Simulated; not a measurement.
Single-point calculation of Si₃O

System: Si₃O (Pm-3m, 4 atoms in the cell).
Method: DFT PBE, scalar-relativistic, plane waves, PAW, spin-polarised.

The structure was made by swapping elements on the sites of another compound; it need not be a known phase. It belongs to a series of runs on one base structure; here: Cu3Au (L1_2) type (Pm-3m, No. 221).

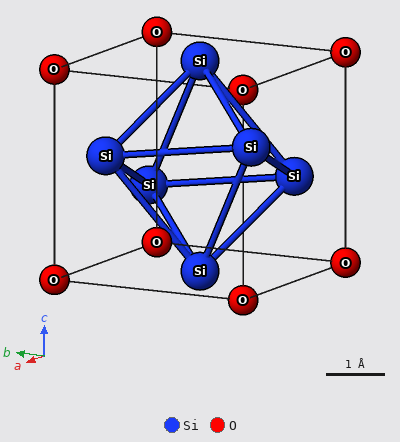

Fig. 1: The structure (ball-and-stick view of the cell of the calculation, seen at an oblique angle).

Key numbers

| quantity | value |
| --- | --- |
| outcome | converged |
| space group (tolerance 0.01 Å) | Pm-3m (221) |
| electrons treated | 18 |
| free energy | −2470.3268 eV |
| Fermi energy | 10.380 eV |
| gap on the k-point mesh | none (metallic) |
| net moment of the cell | 0.00 μB |
| integrated absolute moment | 0.00 μB |
| pressure | 2.61 GPa |
| largest force (length of the vector) | under 0.001 eV/Å |
| hardware | 1 thread of Intel Xeon (Sapphire Rapids), 176 GiB of memory available, shared host |
| wall time | 3.2 s |
| peak memory | 0.33 GiB |

Warnings of the run: some starting moments were not kept.

Input
```yaml
crystal:
  lattice:
    - [3.7092692186, 0.0, 0.0]
    - [0.0, 3.7092692186, 0.0]
    - [0.0, 0.0, 3.7092692186]
  atoms:
    - { symbol: Si, position: [0.0, 0.5, 0.5] }
    - { symbol: Si, position: [0.5, 0.0, 0.5] }
    - { symbol: Si, position: [0.5, 0.5, 0.0] }
    - { symbol: O, position: [0.0, 0.0, 0.0], spin: 1.0 }
basis:
  ecutwfc: 420
kpoints:
  mp_grid: { grid: [6, 6, 6] }
hamiltonian:
  xc: pbe
scf:
  occupations: { method: gaussian, width: 0.1 }
  lower_state_search: "off"
output:
  forces: true
  stress: true
  eigenvalues: true
  populations: true
magnetization:
  spin_polarized: true
```

Run as:
```bash
dft run input.yaml --threads 1 --pin off --max-ram 2560MiB --backend cpu --events-out ev --progress --plain --runs-dir out
```

What the program printed
```
Engine: dft, x86_64-unknown-linux-gnu
Pseudopotentials: kind: paw
Pseudopotential: Si, paw, valence charge 4, recommended cutoff 420 eV (normal), Si.paw
Pseudopotential: O, paw, valence charge 6, recommended cutoff 420 eV (normal), O.paw
Functional definition: PBE
  parameter kappa = 0.804
  parameter beta = 0.06672455060314922
  exchange = pbe_x(kappa = kappa, mu = beta*pi^2/3)
  correlation = pbe_c(beta = beta)
Crystal: 4 atoms, lattice volume = 51.035 Å³
Basis set: ecut = 420 eV, 1021 PW (Γ), exchange–correlation on 50×50×50 points (8 copies of the dense FFT grid, shifted against one another)
Bands: 14, of which v1, the nominal top of the filled ones, is band 9 counted from 1 (8 counted from 0)
Symmetry: 48 space group operations
Space group: Pm-3m (ITA 221), of the structure as read, at distance tolerance 3.7e-5 Å
Magnetic group: BNS 221.92 (UNI 1594), of the structure as read, at distance tolerance 3.7e-5 Å
k-points: 20 of 216
Non-local potential: Si, projectors of the file, l = 0: 2, l = 1: 2, l = 2: 2
Non-local potential: O, projectors of the file, l = 0: 2, l = 1: 2, l = 2: 1
PAW form: soft (Blöchl's): semilocal exchange-correlation on the pseudo side does not see the compensation charge
PAW one-centre angular grid: Si, 110 points (default); XC on 64 Gauss nodes
PAW one-centre angular grid: O, 110 points (default); XC on 64 Gauss nodes
Initial density: superposition of atomic densities (chi_scale 0.1, normalization cell, long waves kept (reshape's long-wave potential 0.07 eV rms))
Starting moments: Σ|m| = 1 μB on 1 of 4 sites
Initial wavefunctions: pseudopotential atomic-orbital guess
Functional: x = pbe(κ = 0.804, μ = 0.2195149727645171), c = pbe(β = 0.06672455060314922)
SCF iter   1: F=—  HF=-2471.929435 eV  |F-HF|=—  |Δ(HF+E_count)|=         —  Δρ=8.94e-2 (↑8.94e-2 ↓4.66e-2)  dr2=1.29e1  dr2_m=2.49e-1  M=0.324 μB ∫|m|=0.515 μB  β_m=0.30  ethr=3.10e-3  ⟨swp⟩=5.7  Hψ=3356  notcnv=0
preconditioner: auto → none  [metal: Δε(μ)=0.097 eV  Ē_g=9.240 eV  σ=0.100 eV  W_gap=0.45  n_scr=6 (ndim 8)  ℏωp=22.1 eV  f_vac=0.000  D(μ)=1.86/eV (n_scr^D=18)  sad-step TF]
SCF iter   2: F=—  HF=-2470.392341 eV  |F-HF|=—  |Δ(HF+E_count)|=    1.54e0  Δρ=3.20e-2 (↑1.90e-2 ↓3.20e-2)  dr2=6.48e-1  dr2_m=1.91e-1  M=0.309 μB ∫|m|=0.366 μB  β_m=0.30  ethr=3.10e-3  ⟨swp⟩=2.9  Hψ=1477  notcnv=0  defer=19
SCF iter   3: F=—  HF=-2470.270800 eV  |F-HF|=—  |Δ(HF+E_count)|=   1.22e-1  Δρ=2.21e-2 (↑1.55e-2 ↓2.21e-2)  dr2=1.70e-1  dr2_m=1.34e-1  M=0.262 μB ∫|m|=0.311 μB  β_m=0.30  ethr=3.10e-3  ⟨swp⟩=2.2  Hψ=992  notcnv=0  defer=11
SCF iter   4: F=—  HF=-2470.259237 eV  |F-HF|=—  |Δ(HF+E_count)|=   1.16e-2  Δρ=1.55e-2 (↑1.55e-2 ↓1.30e-2)  dr2=7.62e-3  dr2_m=9.29e-2  M=0.224 μB ∫|m|=0.268 μB  β_m=0.30  ethr=9.43e-4  ⟨swp⟩=2.0  Hψ=1062  notcnv=0  defer=15
SCF iter   5: F=—  HF=-2470.282041 eV  |F-HF|=—  |Δ(HF+E_count)|=   2.28e-2  Δρ=1.32e-2 (↑1.05e-2 ↓1.32e-2)  dr2=4.37e-3  dr2_m=6.56e-2  M=0.196 μB ∫|m|=0.231 μB  β_m=0.30  ethr=4.23e-5  ⟨swp⟩=2.0  Hψ=910  notcnv=0  defer=12
SCF iter   6: F=—  HF=-2470.295581 eV  |F-HF|=—  |Δ(HF+E_count)|=   1.35e-2  Δρ=1.01e-2 (↑9.74e-3 ↓1.01e-2)  dr2=9.36e-5  dr2_m=4.59e-2  M=0.171 μB ∫|m|=0.200 μB  β_m=0.30  ethr=2.43e-5  ⟨swp⟩=1.5  Hψ=747  notcnv=0  defer=12
SCF iter   7: F=—  HF=-2470.305031 eV  |F-HF|=—  |Δ(HF+E_count)|=   9.45e-3  Δρ=8.40e-3 (↑8.30e-3 ↓8.40e-3)  dr2=1.89e-5  dr2_m=3.26e-2  M=0.149 μB ∫|m|=0.172 μB  β_m=0.30  ethr=5.20e-7  ⟨swp⟩=2.5  Hψ=974  notcnv=0  defer=12
Mixer restart at iter 7: flushing history
spin-set hold released at iteration 7 (site moments contracting): the magnetisation degrees of freedom join the quasi-Newton model from the next iteration; the mixer history was flushed
SCF iter   8: F=—  HF=-2470.311579 eV  |F-HF|=—  |Δ(HF+E_count)|=   6.55e-3  Δρ=7.04e-3 (↑7.04e-3 ↓7.03e-3)  dr2=6.73e-6  dr2_m=2.32e-2  M=0.129 μB ∫|m|=0.148 μB  β_m=0.40  ethr=1.05e-7  ⟨swp⟩=2.9  Hψ=1108  notcnv=0  defer=12
SCF iter   9: F=—  HF=-2470.324774 eV  |F-HF|=—  |Δ(HF+E_count)|=   1.32e-2  Δρ=2.95e-3 (↑2.22e-3 ↓2.95e-3)  dr2=3.36e-4  dr2_m=3.13e-3  M=0.063 μB ∫|m|=0.069 μB  β_m=0.54  ethr=3.74e-8  ⟨swp⟩=4.0  Hψ=1475  notcnv=0  defer=12
SCF iter  10: F=—  HF=-2470.326838 eV  |F-HF|=—  |Δ(HF+E_count)|=   2.06e-3  Δρ=1.01e-3 (↑7.27e-4 ↓1.01e-3)  dr2=1.64e-3  dr2_m=5.69e-5  M=0.023 μB ∫|m|=0.024 μB  β_m=0.40  ethr=3.74e-8  ⟨swp⟩=3.4  Hψ=1394  notcnv=0  defer=12
SCF iter  11: F=—  HF=-2470.326671 eV  |F-HF|=—  |Δ(HF+E_count)|=   1.66e-4  Δρ=2.94e-4 (↑2.25e-4 ↓2.94e-4)  dr2=1.32e-5  dr2_m=3.01e-5  M=0.022 μB ∫|m|=0.023 μB  β_m=0.70  ethr=3.74e-8  ⟨swp⟩=3.1  Hψ=1159  notcnv=0  defer=12
SCF iter  12: F=—  HF=-2470.326780 eV  |F-HF|=—  |Δ(HF+E_count)|=   1.09e-4  Δρ=1.61e-4 (↑9.98e-5 ↓1.61e-4)  dr2=9.46e-6  dr2_m=6.87e-6  M=0.014 μB ∫|m|=0.014 μB  β_m=0.85  ethr=3.74e-8  ⟨swp⟩=2.0  Hψ=935  notcnv=0  defer=12
SCF iter  13: F=—  HF=-2470.326795 eV  |F-HF|=—  |Δ(HF+E_count)|=   1.46e-5  Δρ=5.43e-5 (↑4.91e-5 ↓5.43e-5)  dr2=1.64e-7  dr2_m=1.22e-6  M=0.008 μB ∫|m|=0.008 μB  β_m=0.93  ethr=3.74e-8  ⟨swp⟩=2.0  Hψ=898  notcnv=0  defer=12
iter 14 did not close the SCF: its close was put off for a magnetic moment that had not settled (scf_convergence_deferred on its scf_iter line)
SCF iter  14: F=-2470.326801 eV  HF=-2470.326801 eV  |F-HF|=1.27e-7  |Δ(HF+E_count)|=   6.61e-6  Δρ=1.46e-5 (↑1.46e-5 ↓1.19e-5)  dr2=5.21e-8  dr2_m=7.53e-8  M=0.002 μB ∫|m|=0.002 μB  β_m=0.92  ethr=5.56e-10  ⟨swp⟩=7.8  Hψ=3081  notcnv=0
iter 15 did not close the SCF: its close was put off for a magnetic moment that had not settled (scf_convergence_deferred on its scf_iter line)
SCF iter  15: F=-2470.326802 eV  HF=-2470.326802 eV  |F-HF|=4.61e-9  |Δ(HF+E_count)|=   4.08e-7  Δρ=1.66e-6 (↑1.42e-6 ↓1.66e-6)  dr2=6.89e-9  dr2_m=2.71e-10  M=0.000 μB ∫|m|=0.000 μB  β_m=0.81  ethr=2.89e-10  ⟨swp⟩=2.3  Hψ=2207  notcnv=0
iter 16 did not close the SCF: its close was put off for a magnetic moment that had not settled (scf_convergence_deferred on its scf_iter line)
SCF iter  16: F=-2470.326802 eV  HF=-2470.326802 eV  |F-HF|=6.55e-11  |Δ(HF+E_count)|=   1.97e-9  Δρ=3.06e-7 (↑2.35e-7 ↓3.06e-7)  dr2=4.42e-11  dr2_m=2.94e-11  M=-0.000 μB ∫|m|=0.000 μB  β_m=0.85  ethr=3.83e-11  ⟨swp⟩=1.2  Hψ=1649  notcnv=0
SCF iter  17: F=-2470.326802 eV  HF=-2470.326802 eV  |F-HF|=4.09e-12  |Δ(HF+E_count)|=  1.59e-10  Δρ=6.60e-8 (↑5.55e-8 ↓6.60e-8)  dr2=1.30e-13  dr2_m=1.70e-12  M=-0.000 μB ∫|m|=0.000 μB  ethr=1.00e-12  ⟨swp⟩=1.0  Hψ=1609  notcnv=0
WARN: the starting moments were not kept: the SCF closed with an absolute magnetisation of 5.6e-6 μB, where they sum to 1 μB in size (1 site). That is at most 0.1 of that sum. Measured as dr2_m measures the in/out step, that magnetisation stands 4.4e-12 eV from none, at or under the dr2_threshold of 1.0e-7 eV: it is no larger than a step whose dr2_m would equal this threshold. The system may hold no moment; this SCF shows only that its start led to no more than that. To try another start: raise the starting moments (crystal.atoms[].spin, magnetization.per_species, magnetization.initial_magnetization, or on a non-collinear deck that types none of these the spinor_matrix: blocks that start its atoms; where the total moment is fixed, keep their sum and leave initial_magnetization as it is; typed ones take the place of any that the run laid by itself, positive ones on a crystal's lanthanoids without a Hubbard term where scf.initial_density.shell_occupations: [] is typed) or, if the notice of its spin-set hold's release reads "site moments contracting" or "site moments show no strong build", lengthen the hold (scf.mixing.spin_hold: { on: { confirm: 4 } }). Each may lead to a state that holds a moment. A second SCF, from the converged charge density, with the starting moments and any scf.initial_density.shell_occupations laid on it anew, would have followed, and was not run: the deck does not ask for one (magnetization.retry_lost_moments is false, the default). To let it run, set magnetization.retry_lost_moments: true and run the deck again, where that key's refused combinations let it; where memory then withholds it, that run's warning says so.
SCF 1 converged in 17 iterations: F = -2470.326802 eV  dr2 = 1.30e-13
  greatest PAW one-centre occupation: 0.891 electrons in one spin orbital (limit 2), on the O atom at site 3 (counted from 0), in its partial waves of l = 0
```

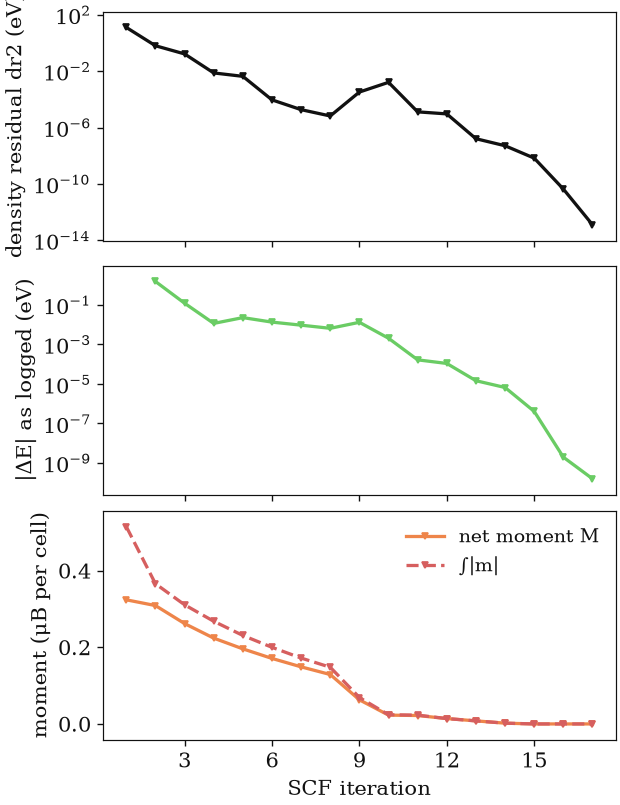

Fig. 2: Convergence of the self-consistent field: density residual dr2, size of the energy change and magnetic moment against the SCF iteration. The residual falls unevenly and jumps up by a factor of two or more 2 times on the way down. The net moment goes from 0.3 to 0.0 μB per cell, and ∫|m| falls to zero.

```
SCF converged after 17 iterations
Magnetization: -0.0000 μB (9.0000 up, 9.0000 down)
Absolute magnetization: 0.0000 μB (∫|ρ↑−ρ↓|, with the PAW one-centre terms)
Spin contamination: 0.0000 ħ² per cell (⟨S²⟩ above its minimum at these occupations)
Per-site moments (μB) at R_I (Å): [(-8.020403977379923e-7, 1.0819253848089168), (-8.020403977670304e-7, 1.0819253848089168), (-8.020403976904301e-7, 1.0819253848089168), (-1.3695187186016493e-6, 1.0819253848089168)]
Free energy (F): -2470.326802 eV
Harris-Foulkes:  -2470.326802 eV  (|F-HF|=4.09e-12)
Internal energy: -2470.311795 eV  (E = F + TS)
E sigma→0 (E₀):  -2470.319299 eV
Entropy (-TS):   -0.015006 eV (-3.752 meV/atom)
Fermi energy:    10.380396 eV
--- Per-component energies (eV) ---
  E_band       = 63.333595
  E_kinetic    = 293.632910
  E_local      = -363.142350  (includes V_loc(G=0)·N_el)
  E_nonlocal   = 124.923692
  E_hartree    = 141.707715
  E_xc         = -240.696480
  E_vxc        = -236.074993  (∫ρ·V_xc dr)
  E_paw        = -1692.760020  (= ΣΔE_a)
  E_vpaw       = -39.423372  (= ΣTr[D̂ρ^β])
  E_aug_tail   = 0.002272  (compensation charges beyond the density's cutoff)
  E_ewald      = -733.979534
  E_smearing   = -0.015006  (= −TS)
  E_closure    = 0.000000  (closes the sum)
  Σ components = -2470.326802   (vs F -2470.326802, Δ=0.00e0)
--- Forces (eV/Å), atoms counted from 1 ---
  atom   1  Si     0.00000000     0.00000000     0.00000000
  atom   2  Si     0.00000000    -0.00000000     0.00000000
  atom   3  Si    -0.00000000     0.00000000     0.00000000
  atom   4  O     -0.00000000     0.00000000     0.00000000
  max |Σ_I F_I| component: 1.87e-30 eV/Å
--- Stress (GPa, compression-positive) ---
        2.611831       0.000000      -0.000000
       -0.000000       2.611831       0.000000
        0.000000       0.000000       2.611831
  P = ⅓ Tr σ = 2.6118 GPa (26.118 kbar)
--- Band table (eV; the first three rows and the last of 40) ---
  k-point 0 ↑: bands = ["-8.5404", "-2.0070", "4.4400", "4.4400", "4.4400", "6.7715", "6.7715", "9.3919", "9.3919", "9.3919", "12.9650", "14.6826", "14.6826", "14.6826"]
  k-point 1 ↑: bands = ["-8.4543", "-2.0111", "3.2262", "4.6579", "4.6579", "7.0367", "7.8721", "9.1131", "9.1131", "9.2109", "13.3715", "13.4041", "13.4041", "14.1748"]
  k-point 2 ↑: bands = ["-8.2693", "-2.0613", "2.0122", "5.2513", "5.2513", "7.2547", "7.7931", "8.2478", "8.2478", "11.2481", "11.3526", "12.5165", "12.5165", "16.4084"]
  k-point 19 ↓: bands = ["-7.7949", "2.6221", "2.9737", "2.9737", "2.9737", "3.1744", "3.1744", "3.1744", "11.1092", "11.1092", "11.1092", "16.5447", "20.0661", "20.0661"]
--- Löwdin populations: 4 sites ---
  site symbol       q [e]    m [muB]
     0     Si      3.6787    -0.0000
     1     Si      3.6787    -0.0000
     2     Si      3.6787    -0.0000
     3      O      6.6456    -0.0000
  spilling = 0.017685 (of n_electrons = 18.000000)
```

File populations.tsv
```
# site	symbol	l	j	q_up	q_dn
# orbitals = lowdin
# n_electrons = 18.000000
# spilling = 0.017685
0	Si	0_3S	-	0.709829	0.709830
0	Si	1_3P	-	1.129521	1.129522
1	Si	0_3S	-	0.709829	0.709830
1	Si	1_3P	-	1.129521	1.129522
2	Si	0_3S	-	0.709829	0.709830
2	Si	1_3P	-	1.129521	1.129522
3	O	0_2S	-	0.976494	0.976494
3	O	1_2P	-	2.346284	2.346285
```

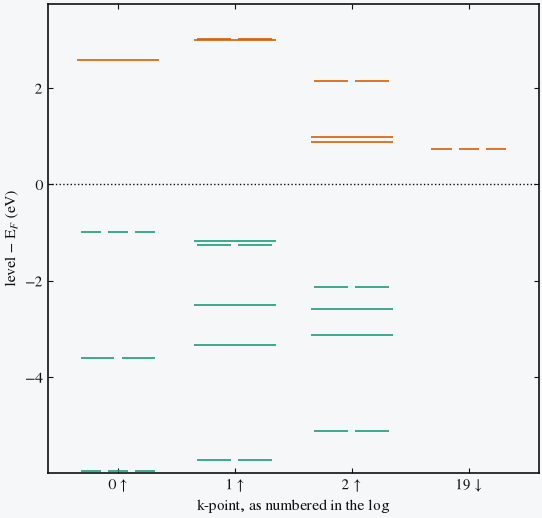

Fig. 3: Kohn–Sham levels near the Fermi level (dotted) at the few k-points that the log prints; levels within 0.02 eV of each other stand side by side. The system is metallic on the full mesh.
